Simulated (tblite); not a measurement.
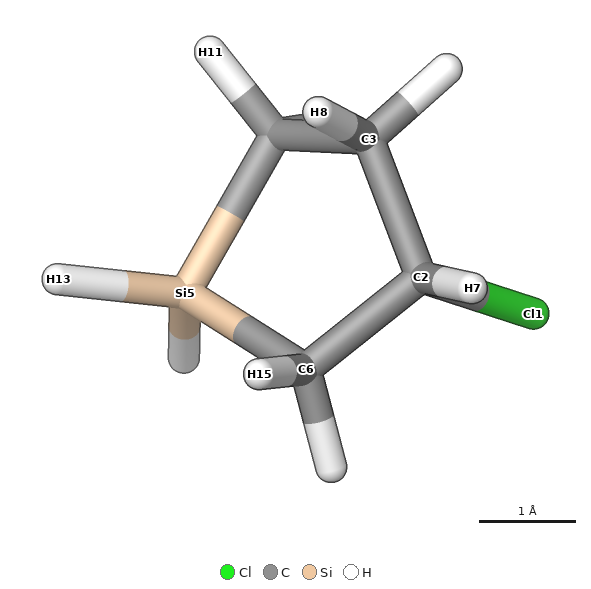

*The input geometry (stick view, seen at a tilt; atoms are numbered from 1 in the order of the input).*

**Geometry relaxation, with input and output: C4H9ClSi**

The run: geometry relaxation of C4H9ClSi. Method and program: GFN2-xTB geometry optimisation, gas phase (tblite 0.8.0).

### The input
```
{"job": {"xc": "GFN2-xTB", "basis": "xTB", "kind": "relax"}, "charge": 0, "multiplicity": 1}
Cl    -1.493100     1.330600    -1.519100
C     -0.858300     0.996500     0.107800
C     -1.106000    -0.478400     0.517200
C     -0.149600    -1.383500    -0.274800
Si     1.486600    -0.408000    -0.360600
C      0.663600     1.242900     0.165100
H     -1.373400     1.678900     0.791600
H     -0.923300    -0.583600     1.595000
H     -2.150900    -0.773500     0.340200
H     -0.526200    -1.574300    -1.274800
H     -0.016000    -2.353500     0.236600
H      2.014400    -0.360300    -1.751200
H      2.461700    -0.857100     0.662400
H      0.993700     2.081400    -0.460000
H      0.972300     1.449900     1.202800
```

The first line tells a small driver script what to run in tblite; the rest is the geometry in Å.

Machine: 1 CPU thread, shared host.

Run as:
```bash
OMP_NUM_THREADS=1 python <driver script> task.json out
```

### Output
```
step      E/eV     max force
  0    -528.75395    1.037
  1    -528.78833    0.549
  2    -528.81342    0.283
  3    -528.82071    0.244
  4    -528.82677    0.153
  5    -528.83109    0.157
  6    -528.83505    0.202
  7    -528.83810    0.200
  8    -528.84002    0.125
  9    -528.84095    0.077
 10    -528.84161    0.076
 11    -528.84233    0.102
 12    -528.84316    0.102
 13    -528.84389    0.074
 14    -528.84437    0.060
 15    -528.84470    0.044
 16    -528.84505    0.058
 17    -528.84549    0.065
 18    -528.84595    0.051
 19    -528.84636    0.051
 20    -528.84674    0.056
 21    -528.84716    0.049
 22    -528.84765    0.056
 23    -528.84814    0.054
 24    -528.84853    0.059
 25    -528.84886    0.056
 26    -528.84921    0.047
 27    -528.84959    0.052
 28    -528.84991    0.042
 29    -528.85010    0.029
 30    -528.85025    0.031
 31    -528.85041    0.033
 32    -528.85061    0.037
 33    -528.85077    0.030
 34    -528.85090    0.028
 35    -528.85101    0.029
 36    -528.85114    0.031
 37    -528.85129    0.036
 38    -528.85141    0.033
 39    -528.85152    0.035
 40    -528.85163    0.036
 41    -528.85179    0.038
 42    -528.85197    0.047
 43    -528.85213    0.041
 44    -528.85229    0.037
 45    -528.85246    0.039
 46    -528.85266    0.041
 47    -528.85288    0.049
 48    -528.85307    0.039
 49    -528.85326    0.038
 50    -528.85350    0.048
 51    -528.85375    0.043
 52    -528.85396    0.044
 53    -528.85412    0.029
 54    -528.85427    0.030
 55    -528.85441    0.034
 56    -528.85454    0.025
 57    -528.85464    0.021
 58    -528.85472    0.028
 59    -528.85480    0.025
 60    -528.85486    0.019
 61    -528.85490    0.015
 62    -528.85492    0.012
 63    -528.85494    0.014
 64    -528.85497    0.012
 65    -528.85498    0.009
 66    -528.85499    0.005
 67    -528.85499    0.004
 68    -528.85500    0.005
 69    -528.85500    0.002
```

### Trajectory as extended XYZ (Å, eV, eV/Å), 7 of the 12 frames kept, from step=0 to step=69
```
15
Properties=species:S:1:pos:R:3:forces:R:3 step=0 energy=-528.75395
Cl   -1.4931    1.3306   -1.5191    0.0630  -0.1220   0.0040
C    -0.8583    0.9965    0.1078    0.6240  -0.3850   0.7340
C    -1.1060   -0.4784    0.5172   -0.1970   0.1450  -0.4000
C    -0.1496   -1.3835   -0.2748    0.3220  -0.2010   0.5530
Si    1.4866   -0.4080   -0.3606    0.0590   0.0360  -0.3170
C     0.6636    1.2429    0.1651    0.2070  -0.2210  -0.0400
H    -1.3734    1.6789    0.7916   -0.1250  -0.0250  -0.1240
H    -0.9233   -0.5836    1.5950    0.0820   0.1490  -0.2420
H    -2.1509   -0.7735    0.3402    0.1990   0.1910   0.0020
H    -0.5262   -1.5743   -1.2748   -0.1520  -0.0430   0.0190
H    -0.0160   -2.3535    0.2366   -0.2580   0.3760  -0.2960
H     2.0144   -0.3603   -1.7512   -0.0380  -0.0310   0.4630
H     2.4617   -0.8571    0.6624   -0.1370   0.1020  -0.2890
H     0.9937    2.0814   -0.4600   -0.3300  -0.1140   0.2760
H     0.9723    1.4499    1.2028   -0.3180   0.1430  -0.3430
15
Properties=species:S:1:pos:R:3:forces:R:3 step=12 energy=-528.84316
Cl   -1.4383    1.2753   -1.5224    0.0540  -0.0340   0.0800
C    -0.8248    0.9758    0.1431   -0.0360  -0.0020  -0.0720
C    -1.0992   -0.4757    0.5135   -0.0120   0.0280   0.0070
C    -0.1490   -1.3872   -0.2670   -0.0150   0.0010   0.0220
Si    1.4826   -0.4068   -0.3784   -0.0280  -0.0220  -0.0030
C     0.6759    1.2330    0.1778   -0.0480   0.0080   0.0150
H    -1.3820    1.6650    0.7858    0.0060  -0.0090  -0.0680
H    -0.9096   -0.5778    1.5847   -0.0020  -0.0140   0.0190
H    -2.1455   -0.7286    0.3286    0.0180  -0.0060   0.0210
H    -0.5552   -1.5753   -1.2603    0.0000   0.0220  -0.0070
H    -0.0661   -2.3545    0.2265    0.0190   0.0270  -0.0200
H     2.0478   -0.3625   -1.7249   -0.0060   0.0150  -0.0050
H     2.4759   -0.8487    0.6057    0.0090  -0.0020  -0.0140
H     0.9277    2.0946   -0.4370    0.0190  -0.0110   0.0200
H     0.9553    1.4815    1.2024    0.0220  -0.0020   0.0050
15
Properties=species:S:1:pos:R:3:forces:R:3 step=25 energy=-528.84886
Cl   -1.3808    1.2096   -1.5550    0.0000   0.0190  -0.0140
C    -0.8256    0.9720    0.1336    0.0180  -0.0150   0.0100
C    -1.0980   -0.4709    0.5317    0.0000  -0.0280   0.0130
C    -0.1555   -1.3791   -0.2616   -0.0080  -0.0040  -0.0230
Si    1.4767   -0.4031   -0.3842   -0.0040   0.0010   0.0130
C     0.6724    1.2288    0.1998    0.0280   0.0010  -0.0210
H    -1.4030    1.6812    0.7335   -0.0040  -0.0090  -0.0140
H    -0.8981   -0.5675    1.6012    0.0220   0.0140   0.0190
H    -2.1442   -0.7296    0.3614   -0.0230  -0.0070  -0.0010
H    -0.5739   -1.5444   -1.2536    0.0090  -0.0240  -0.0220
H    -0.0656   -2.3552    0.2097   -0.0140   0.0060   0.0290
H     2.0217   -0.3313   -1.7392   -0.0160   0.0030   0.0150
H     2.4874   -0.8574    0.5768   -0.0040   0.0030  -0.0190
H     0.9367    2.0920   -0.4057    0.0170   0.0460   0.0270
H     0.9454    1.4630    1.2298   -0.0190  -0.0070  -0.0120
15
Properties=species:S:1:pos:R:3:forces:R:3 step=37 energy=-528.85129
Cl   -1.3498    1.1940   -1.5807    0.0120  -0.0020   0.0050
C    -0.8242    0.9714    0.1204   -0.0060   0.0130  -0.0230
C    -1.0952   -0.4676    0.5326    0.0010   0.0040  -0.0010
C    -0.1590   -1.3826   -0.2594    0.0170  -0.0020  -0.0050
Si    1.4698   -0.3985   -0.3907    0.0100  -0.0320  -0.0130
C     0.6717    1.2290    0.2113    0.0110  -0.0050  -0.0030
H    -1.4157    1.6857    0.6989   -0.0010   0.0000   0.0200
H    -0.8728   -0.5497    1.5993   -0.0220   0.0000   0.0200
H    -2.1441   -0.7292    0.3832   -0.0060  -0.0010  -0.0110
H    -0.5761   -1.5610   -1.2500   -0.0090  -0.0040   0.0030
H    -0.0710   -2.3530    0.2250    0.0160   0.0140   0.0090
H     1.9929   -0.3135   -1.7528   -0.0060   0.0020   0.0050
H     2.4933   -0.8617    0.5520   -0.0050   0.0100  -0.0150
H     0.9492    2.1099   -0.3626   -0.0030   0.0090  -0.0040
H     0.9266    1.4348    1.2515   -0.0070  -0.0050   0.0140
15
Properties=species:S:1:pos:R:3:forces:R:3 step=43 energy=-528.85213
Cl   -1.3307    1.1950   -1.5890   -0.0110  -0.0020  -0.0020
C    -0.8243    0.9745    0.1162    0.0050  -0.0170   0.0070
C    -1.0972   -0.4638    0.5305   -0.0060  -0.0180   0.0000
C    -0.1595   -1.3827   -0.2566    0.0100  -0.0040   0.0120
Si    1.4668   -0.3988   -0.4015    0.0050   0.0400   0.0090
C     0.6718    1.2260    0.2173   -0.0020   0.0050   0.0030
H    -1.4201    1.6875    0.6936    0.0180   0.0010  -0.0130
H    -0.8802   -0.5425    1.5992   -0.0120  -0.0010  -0.0050
H    -2.1452   -0.7272    0.3796   -0.0150   0.0050  -0.0210
H    -0.5816   -1.5801   -1.2419    0.0020   0.0040   0.0200
H    -0.0575   -2.3431    0.2434   -0.0100  -0.0190   0.0050
H     1.9837   -0.3086   -1.7648   -0.0120   0.0050  -0.0080
H     2.4990   -0.8577    0.5331    0.0000  -0.0030  -0.0090
H     0.9529    2.1141   -0.3443    0.0090   0.0000   0.0130
H     0.9177    1.4154    1.2632    0.0170   0.0030  -0.0100
15
Properties=species:S:1:pos:R:3:forces:R:3 step=56 energy=-528.85454
Cl   -1.2864    1.1844   -1.6078    0.0090   0.0070   0.0000
C    -0.8173    0.9771    0.1106   -0.0060  -0.0010  -0.0210
C    -1.1077   -0.4583    0.5233   -0.0150   0.0020  -0.0050
C    -0.1517   -1.3888   -0.2298    0.0040   0.0040   0.0100
Si    1.4613   -0.3872   -0.4238    0.0010  -0.0240  -0.0020
C     0.6764    1.2216    0.2382    0.0020   0.0010   0.0070
H    -1.4211    1.6997    0.6667    0.0070  -0.0140   0.0090
H    -0.9337   -0.5326    1.5997    0.0140  -0.0060  -0.0020
H    -2.1511   -0.7145    0.3336   -0.0210  -0.0050  -0.0020
H    -0.5730   -1.6329   -1.2046    0.0070   0.0070   0.0100
H    -0.0340   -2.3286    0.3063    0.0010   0.0100  -0.0050
H     1.9193   -0.2778   -1.8075   -0.0100   0.0020   0.0080
H     2.5313   -0.8510    0.4643    0.0050   0.0040  -0.0110
H     0.9690    2.1296   -0.2833    0.0030   0.0000  -0.0170
H     0.9143    1.3673    1.2923   -0.0030   0.0140   0.0210
15
Properties=species:S:1:pos:R:3:forces:R:3 step=69 energy=-528.85500
Cl   -1.2728    1.1882   -1.6116    0.0000   0.0000  -0.0010
C    -0.8161    0.9770    0.1090    0.0010   0.0000   0.0010
C    -1.1119   -0.4579    0.5201    0.0000   0.0000   0.0000
C    -0.1508   -1.3904   -0.2235   -0.0010   0.0000   0.0000
Si    1.4603   -0.3878   -0.4236    0.0000   0.0020   0.0010
C     0.6775    1.2199    0.2449    0.0010   0.0000   0.0000
H    -1.4214    1.6985    0.6646   -0.0010  -0.0010   0.0000
H    -0.9434   -0.5320    1.5975    0.0000   0.0010  -0.0010
H    -2.1550   -0.7130    0.3241    0.0000  -0.0010   0.0000
H    -0.5675   -1.6426   -1.1979   -0.0010   0.0000   0.0000
H    -0.0314   -2.3257    0.3193    0.0000  -0.0010   0.0010
H     1.8990   -0.2705   -1.8126    0.0000   0.0000   0.0000
H     2.5452   -0.8500    0.4459    0.0000   0.0000   0.0000
H     0.9734    2.1262   -0.2784    0.0000  -0.0010   0.0000
H     0.9105    1.3678    1.3003    0.0000   0.0000  -0.0010
```

### Key numbers

```csv
quantity,value
outcome,converged
total energy,−528.8550 eV
peak memory,0.18 GiB
```

Time and hardware: the GFN2-xTB geometry optimisation behind this (15 atoms in its input) took 0.45 s of wall time on one thread of Arm Neoverse V1. The machine was shared with other jobs.
